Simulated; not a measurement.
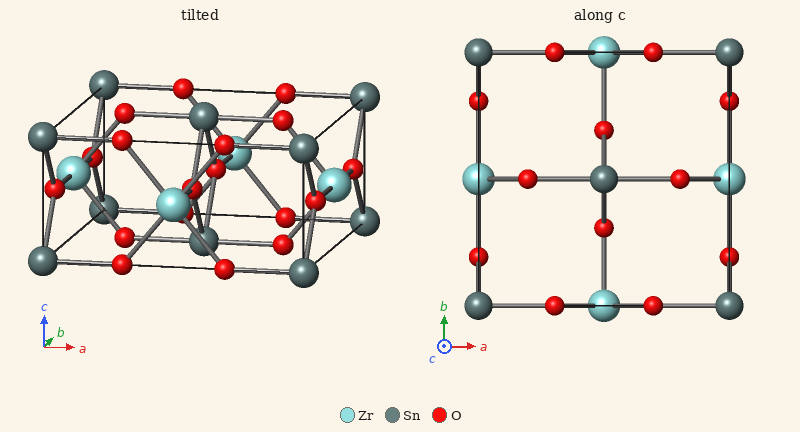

Shown here is a ball-and-stick view of the crystal, taken slightly off an axis and along the c axis. The conventional unit cell is outlined; an atom on or near a face, edge or corner is repeated at each equivalent position.

ZrSnO₄, space group Cmmm (No. 65), a = 6.799 Å, b = 6.866 Å, c = 3.218 Å, α = 90.00°, β = 90.00°, γ = 90.00°. It derives from a structure type filled with these elements by a generator (whether the compound takes this form wasn't checked). Earlier steps of the study, as a rule a relaxation of our own, may have changed the cell and positions, so they can lie some per cent off the listed ones. It went into a calculation with the program.

This one geometry was computed with an electronic-structure code (DFT, plane waves, PAW) at five levels of theory: HSE06, PBE, r2SCAN, PBE with spin-orbit coupling and PBE0. It was relaxed beforehand with r2SCAN.

> Which level gives the highest pressure at this volume, and what does that say about its equilibrium volume?

Highest: PBE (5.3 GPa) and PBE with spin-orbit coupling (5.3 GPa), which points to the largest equilibrium volume. Lowest, with the smallest volume: HSE06 (-1.8 GPa) and PBE0 (-1.8 GPa). Levels within 0.5 GPa of each other can't be told apart.

> How does the band gap change with the level of theory?

PBE: a gap of 2.24 eV, direct; PBE with spin-orbit coupling: a gap of 2.25 eV, direct; r2SCAN: a gap of 2.84 eV, direct; HSE06: a gap of 3.89 eV, direct; PBE0: a gap of 4.64 eV, direct.

> Collect the results in a table.

| level | cutoff (eV) | k-mesh of the run's cell | gap (eV) | pressure (GPa) |
| --- | --- | --- | --- | --- |
| HSE06 | 420 | 4×4×4 | 3.89 | -1.8 |
| PBE | 420 | 6×6×8 | 2.24 | 5.3 |
| r2SCAN | 500 | 6×6×8 | 2.84 | 0.0 |
| PBE with spin-orbit coupling | 420 | 6×6×8 | 2.25 | 5.3 |
| PBE0 | 420 | 4×4×4 | 4.64 | -1.8 |

Gaps are taken on the k-mesh, the band path or extra points of each run.

Run times: 5 timed runs behind this (inputs of 6 atoms) took 5.3 to 56 s of wall time each (median 23 s), on 2 threads of AMD EPYC 7R13 (Zen 3), plus one NVIDIA H100 GPU for 3 of the runs. Of these: PBE band structure, 5.3 s on 2 threads; r2SCAN single point, 7.3 s on 2 threads; PBE0 single point, 40 s on one NVIDIA H100 GPU, with 2 threads; HSE06 single point, 56 s on one NVIDIA H100 GPU, with 2 threads. This isn't a like-for-like benchmark. The hosts were shared, and the program was a development build.
